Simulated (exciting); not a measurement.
# Electron–core-hole interaction in the Lu L₃ spectrum of LuTlS2, part 2 of 3

Aim: the Lu L₃ absorption edge of LuTlS2 with the electron–hole interaction treated explicitly, and what each term of the kernel does.

exciting sodium; X-ray absorption, core-level Bethe-Salpeter equation, exchange and statically screened direct term, Tamm-Dancoff, all-electron LAPW+lo LDA.

So far. Step 3 (A richer basis for the empty states): Against the first ground state the total energy moves by -7 meV an atom and the gap by 0.00 eV.

## 4. Screening, kernels and BSE for Lu atom 2

The absorber has 6 S at 2.69 Å (octahedral, site symmetry -3m).

input.xml reads:

```
<input>
  <title>LuTlS2</title>
  <structure speciespath="." autormt="false" epslat="1.0e-5">
    <crystal>
      <basevect>3.7038000843 2.1383899758 14.1759260680</basevect>
      <basevect>-3.7038000843 2.1383899758 14.1759260680</basevect>
      <basevect>0.0000000000 -4.2767799515 14.1759260680</basevect>
    </crystal>
    <species speciesfile="Tl.xml" rmt="2.300">
      <atom coord="0.5000000000 0.5000000000 0.5000000000"/>
    </species>
    <species speciesfile="Lu.xml" rmt="2.300">
      <atom coord="0.0000000000 0.0000000000 0.0000000000"/>
    </species>
    <species speciesfile="S.xml" rmt="2.300">
      <atom coord="0.2688658400 0.2688658400 0.2688658400"/>
      <atom coord="0.7311341600 0.7311341600 0.7311341600"/>
    </species>
  </structure>
  <groundstate do="skip" xctype="LDA_PW" ngridk="3 3 3" rgkmax="7" gmaxvr="14" nempty="8" swidth="0.001" maxscl="100" epsengy="1e-5"/>
  <xs xstype="BSE" ngridk="3 3 3" ngridq="3 3 3" vkloff="0.097 0.273 0.493" rgkmax="7" nempty="43" gqmax="3" lmaxapwwf="5" lmaxemat="3" broad="0.08599" tevout="true">
    <energywindow intv="335.131 336.747" points="439"/>
    <screening screentype="full" nempty="69"/>
    <BSE xas="true" xasspecies="2" xasatom="1" xasedge="L3" bsetype="singlet" nstlxas="1 39"/>
    <qpointset>
      <qpoint>0 0 0</qpoint>
    </qpointset>
    <plan>
      <doonly task="xsgeneigvec"/>
      <doonly task="writepmatxs"/>
      <doonly task="scrgeneigvec"/>
      <doonly task="scrwritepmat"/>
      <doonly task="screen"/>
      <doonly task="scrcoulint"/>
    </plan>
  </xs>
</input>
```

input.xml for the exchange start (cutoff and plan only) reads:

```
  gqmax="2"
  <plan>
    <doonly task="exccoulint"/>
  </plan>
```

input.xml for the last start (plan only) reads:

```
  <plan>
    <doonly task="bse"/>
  </plan>
```

The run is started by

```console
OMP_NUM_THREADS=1 mpirun -n 4 exciting
OMP_NUM_THREADS=1 mpirun -n 4 exciting
OMP_NUM_THREADS=4 exciting
```

Numbers of over 12 decimals in the logs are rounded to 6 here.

The program printed:

```text
| EXCITING SODIUM started for task xsgeneigvec ( 301)                          =
One-shot GS runs for BSE calculations
One-shot GS runs for k+qmt/2 grids
Info(xsgeneigvec): Generating eigenvectors for Q-point      1
Info(xsgeneigvec): Generation of eigenvectors finished
| EXCITING SODIUM started for task writepmatxs ( 320)                          =
Info(writepmatxs): Momentum matrix elements finished
| EXCITING SODIUM started for task scrgeneigvec ( 401)                         =
One-shot GS runs for BSE calculations
One-shot GS runs for k+qmt/2 grids
Info(xsgeneigvec): Generating eigenvectors for Q-point      1
Using screening GS parameters.
Info(xsgeneigvec): Generation of eigenvectors finished
| EXCITING SODIUM started for task scrwritepmat ( 420)                         =
Info(writepmatxs): Momentum matrix elements finished
Info(scrwritepmat): Momentum matrix elements for screening finished
| EXCITING SODIUM started for task screen ( 430)                               =
Info(screenlauncher): Calculating screening for unshifted q-grid.
Info(screenlauncher): Number of q points:       6
Info(screenlauncher): lowest (partially)  unoccupied state:     29
Info(screenlauncher): highest (partially) occupied state  :     28
Info(screenlauncher): number of occupied states considered:   28
Info(screenlauncher): number of unoccupied states considered:   70
Info(screenlauncher): Starting loop over q-points
Info(screenlauncher): Screening for unshifted q-grid finished
Info(screenlauncher): Screening finished
| EXCITING SODIUM started for task scrcoulint ( 440)                           =
Info(scrcoulintlauncher): Setting up screened Coulomb interaction matrix W.
Info(scrcoulintlauncher): Using momentum transfer vectors from list :   1 to  1
Info(scrcoulintlauncher): Calculating screened Coulomb interaction matrix W
Info(scrcoulintlauncher): Momentum transfer list index: iqmt=  1
Info(scrcoulintlauncher): Momentum transfer: vqmtl=   0.000   0.000   0.000
Info(scrcoulintlauncher): Calculating RR block of W
Info(scrcoulint): Inspecting occupations...
Info(setranges_modxs): Number of non-reduced k-points:       27
Info(setranges_modxs): Number of states considered:       72
Info(setranges_modxs): Number of (partially) occupied states:       46
Info(setranges_modxs): Highest (partially) occupied states:       28
Info(setranges_modxs): Number of (partially) unoccupied states:       44
Info(setranges_modxs): Lowest (partially) unoccupied states:       29
Info(scrcoulint): Selecting transitions...
Info(select_transitions): Inspecting transitions in the  band interval:
  lowest occupied state:   7
  highest occupied state:  10
  lowest unoccupied state:  29
  highest unoccupied state:  67
  Opening gap with a scissor of:      0.000/H      0.000/eV
Info(select_transitions): Number of participating transitions:    4212
Info(scrcoulint): Size of file SCCLI will be about     0.137076 GB
Info(scrcoulint): Using q-grid
Info(scrcoulint): Number of reduced q-points:      6
Info(scrcoulint): Number of non-reduced q-points:     27
Info(scrcoulint): Calculating W(G1,G2,qr) fourier coefficients
Info(scrcoulint): Calculating W matrix elements
Info(scrcoulintlauncher): Screened coulomb interaction finished for iqmt=   1
| EXCITING SODIUM started for task exccoulint ( 441)                           =
Info(exccoulintlauncher): Setting up exchange interaction matrix V.
Info(exccoulintlauncher): Using momentum transfer vectors from list :   1 to  1
Info(exccoulintlauncher):Calculating exchange interaction matrix V
Info(exccoulintlauncher): Momentum transfer list index: iqmt=  1
Info(exccoulintlauncher): Momentum transfer: vqmtl=   0.000   0.000   0.000
Info(exccoulintlauncher): Calculating RR block of V
Info(exccoulint): Inspecting occupations...
Info(setranges_modxs): Number of non-reduced k-points:       27
Info(setranges_modxs): Number of states considered:       72
Info(setranges_modxs): Number of (partially) occupied states:       46
Info(setranges_modxs): Highest (partially) occupied states:       28
Info(setranges_modxs): Number of (partially) unoccupied states:       44
Info(setranges_modxs): Lowest (partially) unoccupied states:       29
Info(exccoulint): Selecting transitions...
Info(select_transitions): Inspecting transitions in the  band interval:
  lowest occupied state:   7
  highest occupied state:  10
  lowest unoccupied state:  29
  highest unoccupied state:  67
  Opening gap with a scissor of:      0.000/H      0.000/eV
Info(select_transitions): Number of participating transitions:    4212
Info(exccoulint): Size of file EXCLI will be about     0.137076 GB
Info(exccoulint): Generating plane wave matrix elements for momentum transfer iqmt=   1
  Timing (in seconds)	   :    1215.434
Info(exccoulint): Generating V matrix elements
Info(exccoulint): Zeroing Coulomb potential at G+qmt index:  1
Info(exccoulintlauncher): Exchange interaction finished for iqmt=   1
| EXCITING SODIUM started for task bse ( 445)                                  =
Info(bselauncher): Init time:    4.383775
Info(bselauncher): Setting up and diagonalizing BSE Hamiltonian.
Info(bselauncher): Using momentum transfer vectors from list :   1 to  1
Info(bselauncher): Distributing qmt-points over   1 processes.
Info(bselauncher): BSE type: singlet
Info(bselauncher): Momentum transfer list index: iqmt=  1
Info(bselauncher): Momentum transfer: vqmtl=   0.000   0.000   0.000
Info(bse): Inspecting occupations...
Info(setranges_modxs): Number of non-reduced k-points:       27
Info(setranges_modxs): Number of states considered:       72
Info(setranges_modxs): Number of (partially) occupied states:       46
Info(setranges_modxs): Highest (partially) occupied states:       28
Info(setranges_modxs): Number of (partially) unoccupied states:       44
Info(setranges_modxs): Lowest (partially) unoccupied states:       29
Info(select_transitions): Inspecting transitions in the  band interval:
  lowest occupied state:   7
  highest occupied state:  10
  lowest unoccupied state:  29
  highest unoccupied state:  67
  Opening gap with a scissor of:      0.000/H      0.000/eV
Info(select_transitions): Number of participating transitions:    4212
Info(bse): Selecting transitions...
Info(bse):bsegap (eV):  9131.038590
Info(bse): Assembling BSE matrix
  RR/RA blocks of global BSE-Hamiltonian:
  Size of the Hamiltonian:    4212
  Number of k-points:      27
  Distributing matrix to   1 processes
  Local matrix shape   4212 x  4212
Info(bse): max local RAM needed for BSE matrices ~     0.264361 GB
Info(setup_bse_block): Setting up RR part of hamiltonian
Info(setup_bse_block): Singlet spin state
Info(bse): Diagonalizing RR Hamiltonian (TDA)
Info(bse): Invoking Lapack routine ZHEEVR
      4212 eigen solutions found in the interval:
         i1=       1 i2=    4212
Info(bse): Writing excition energies and oscillator strengths to text file.
Info(makespectrum_dist): Making spectrum using formula for coupling with time reversed AR basis.
Info(makespectrum_dist): Using formalism for vanishing momentum transfer.
Info(writederived): Writing quantities derived from the macroscopic dielectric function.
Info(bselauncher): Spectrum finished for iqmt=  1
Info(bselauncher): All done for BSE type singlet
```

Elapsed: 67 min, on 4 MPI ranks of Intel Xeon at 2.50GHz (Skylake/Cascade Lake), shared host.

Wall time by task: xsgeneigvec 26 s, writepmatxs 22 s, scrgeneigvec 12 s, scrwritepmat 10 s, screen 17 min, scrcoulint 27 min, exccoulint 20 min, bse 97 s.

The Lu L₃ spectrum of Lu atom 2 (energy from the Kohn–Sham onset, core level to the lowest empty state found on the meshes used, 9131.04 eV; the shifted mesh sets it, since it comes nearer the band minimum than the ground-state mesh; Im ε scaled to the maximum of the singlet run; cut below the end of the band set):

```csv
E (eV),Im ε
-11.0,0.06
-10.0,0.07
-9.0,0.08
-8.0,0.10
-7.0,0.12
-6.0,0.15
-5.0,0.20
-4.0,0.28
-3.0,0.40
-2.0,0.60
-1.0,0.83
0.0,0.98
1.0,1.00
2.0,0.94
3.0,0.83
4.0,0.69
5.0,0.57
6.0,0.48
7.0,0.44
8.0,0.42
9.0,0.39
10.0,0.36
11.0,0.34
12.0,0.33
13.0,0.32
14.0,0.30
15.0,0.28
16.0,0.25
17.0,0.24
18.0,0.22
19.0,0.20
```

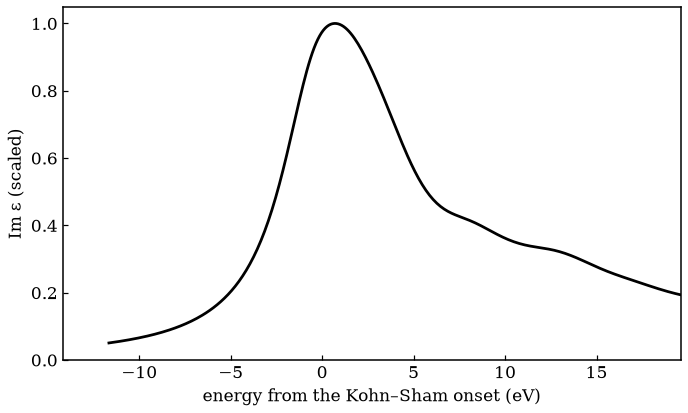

The Lu L₃ edge of Lu atom 2.

Maxima (height): 0.7 eV (1.00).

The Hamiltonian has 4212 rows. The lowest groups of eigenvalues and the brightest ones, on the scale above. Core spinors bring spin-forbidden partners, so dark means forbidden by spin or by symmetry, and the shifted mesh splits states that symmetry would keep together:

```
energy (eV)  states within 10 meV  relative strength
     -0.622                     4               0.92
     -0.571                     4               0.89
     -0.414                     4               1.00
     -0.317                     4              0.045
     -0.285                     4              0.070
     -0.126                     4              0.039
      1.181                     4               0.28
      1.211                     4               0.17
      1.392                     8               0.25
      3.760                     4               0.25
```

## 5. Independent particles

Changes to input.xml since step 4:

```diff
@@ -23,3 +23,3 @@
     <screening screentype="full" nempty="69"/>
-    <BSE xas="true" xasspecies="2" xasatom="1" xasedge="L3" bsetype="singlet" nstlxas="1 39"/>
+    <BSE xas="true" xasspecies="2" xasatom="1" xasedge="L3" bsetype="IP" nstlxas="1 39"/>
     <qpointset>
@@ -28,8 +28,3 @@
     <plan>
-      <doonly task="xsgeneigvec"/>
-      <doonly task="writepmatxs"/>
-      <doonly task="scrgeneigvec"/>
-      <doonly task="scrwritepmat"/>
-      <doonly task="screen"/>
-      <doonly task="scrcoulint"/>
+      <doonly task="bse"/>
     </plan>
```

The run is started by

```console
OMP_NUM_THREADS=4 exciting
```

The program printed:

```text
| EXCITING SODIUM started for task bse ( 445)                                  =
Info(bselauncher): Init time:    4.538258
Info(bselauncher): Setting up and diagonalizing BSE Hamiltonian.
Info(bselauncher): Using momentum transfer vectors from list :   1 to  1
Info(bselauncher): Distributing qmt-points over   1 processes.
Info(bselauncher): BSE type: IP
Info(bselauncher): Momentum transfer list index: iqmt=  1
Info(bselauncher): Momentum transfer: vqmtl=   0.000   0.000   0.000
Info(bse): Inspecting occupations...
Info(setranges_modxs): Number of non-reduced k-points:       27
[...]
highest unoccupied state:  67
  Opening gap with a scissor of:      0.000/H      0.000/eV
Info(select_transitions): Number of participating transitions:    4212
Info(bse): Selecting transitions...
Info(bse):bsegap (eV):  9131.038590
Info(bse): IP requested, nothing much to do
Info(bse): Writing excition energies and oscillator strengths to text file.
Info(makespectrum_dist): Making spectrum using formula for coupling with time reversed AR basis.
Info(makespectrum_dist): Using formalism for vanishing momentum transfer.
Info(writederived): Writing quantities derived from the macroscopic dielectric function.
Info(bselauncher): Spectrum finished for iqmt=  1
Info(bselauncher): All done for BSE type IP
```

Run time: 7.5 s. Hardware: 4 threads.

Maxima (height): 4.1 eV (0.83). The spectrum differs from the singlet run by 47 % r.m.s. Moving the earlier curve by +3.3 eV leaves 14 %. The highest maximum lies at 4.1 eV (0.83), against 0.7 eV (1.00).

## 6. Exchange alone

Changes to input.xml since step 5:

```diff
@@ -23,3 +23,3 @@
     <screening screentype="full" nempty="69"/>
-    <BSE xas="true" xasspecies="2" xasatom="1" xasedge="L3" bsetype="IP" nstlxas="1 39"/>
+    <BSE xas="true" xasspecies="2" xasatom="1" xasedge="L3" bsetype="RPA" nstlxas="1 39"/>
     <qpointset>
```

The run is started by

```console
OMP_NUM_THREADS=4 exciting
```

The program printed:

```text
| EXCITING SODIUM started for task bse ( 445)                                  =
Info(bselauncher): Init time:    3.921106
Info(bselauncher): Setting up and diagonalizing BSE Hamiltonian.
Info(bselauncher): Using momentum transfer vectors from list :   1 to  1
Info(bselauncher): Distributing qmt-points over   1 processes.
Info(bselauncher): BSE type: RPA
Info(bselauncher): Momentum transfer list index: iqmt=  1
Info(bselauncher): Momentum transfer: vqmtl=   0.000   0.000   0.000
Info(bse): Inspecting occupations...
Info(setranges_modxs): Number of non-reduced k-points:       27
[...]
Info(setup_bse_block): Setting up RR part of hamiltonian
Info(setup_bse_block): Using RPA approximation
Info(bse): Diagonalizing RR Hamiltonian (TDA)
Info(bse): Invoking Lapack routine ZHEEVR
      4212 eigen solutions found in the interval:
         i1=       1 i2=    4212
Info(bse): Writing excition energies and oscillator strengths to text file.
Info(makespectrum_dist): Making spectrum using formula for coupling with time reversed AR basis.
Info(makespectrum_dist): Using formalism for vanishing momentum transfer.
Info(writederived): Writing quantities derived from the macroscopic dielectric function.
Info(bselauncher): Spectrum finished for iqmt=  1
Info(bselauncher): All done for BSE type RPA
```

Elapsed: 99 s, on 4 threads.

Maxima (height): 4.1 eV (0.83). The spectrum is that of the independent-particle run within 1 %.

## 7. Direct term alone

Changes to input.xml since step 6:

```diff
@@ -23,3 +23,3 @@
     <screening screentype="full" nempty="69"/>
-    <BSE xas="true" xasspecies="2" xasatom="1" xasedge="L3" bsetype="RPA" nstlxas="1 39"/>
+    <BSE xas="true" xasspecies="2" xasatom="1" xasedge="L3" bsetype="triplet" nstlxas="1 39"/>
     <qpointset>
```

The run is started by

```console
OMP_NUM_THREADS=4 exciting
```

The program printed:

```text
| EXCITING SODIUM started for task bse ( 445)                                  =
Info(bselauncher): Init time:    4.437256
Info(bselauncher): Setting up and diagonalizing BSE Hamiltonian.
Info(bselauncher): Using momentum transfer vectors from list :   1 to  1
Info(bselauncher): Distributing qmt-points over   1 processes.
Info(bselauncher): BSE type: triplet
Info(bselauncher): Momentum transfer list index: iqmt=  1
Info(bselauncher): Momentum transfer: vqmtl=   0.000   0.000   0.000
Info(bse): Inspecting occupations...
[...]
Info(setup_bse_block): Setting up RR part of hamiltonian
Info(setup_bse_block): Triplet spin state
Info(bse): Diagonalizing RR Hamiltonian (TDA)
Info(bse): Invoking Lapack routine ZHEEVR
      4212 eigen solutions found in the interval:
         i1=       1 i2=    4212
Info(bse): Writing excition energies and oscillator strengths to text file.
Info(makespectrum_dist): Making spectrum using formula for coupling with time reversed AR basis.
Info(makespectrum_dist): Using formalism for vanishing momentum transfer.
Info(writederived): Writing quantities derived from the macroscopic dielectric function.
Info(bselauncher): Spectrum finished for iqmt=  1
Info(bselauncher): All done for BSE type triplet
```

The job ended after 99 s (4 threads).

Maxima (height): 0.7 eV (1.00). The spectrum is that of the singlet run within 1 %.

[end of part 2 of 3]

[Banner, clock and machine lines of the logs are left out without a mark of their own.]

[Logs are printed without paths, hosts, clocks, repeated set-up lines and the standing remarks that a program may print on its own settings, such as how far it seeks lower states.]

[Hosts, paths, dates, database ids (printed as entryN), source tags and the programs' standing remarks are cut or masked in the printed files.]
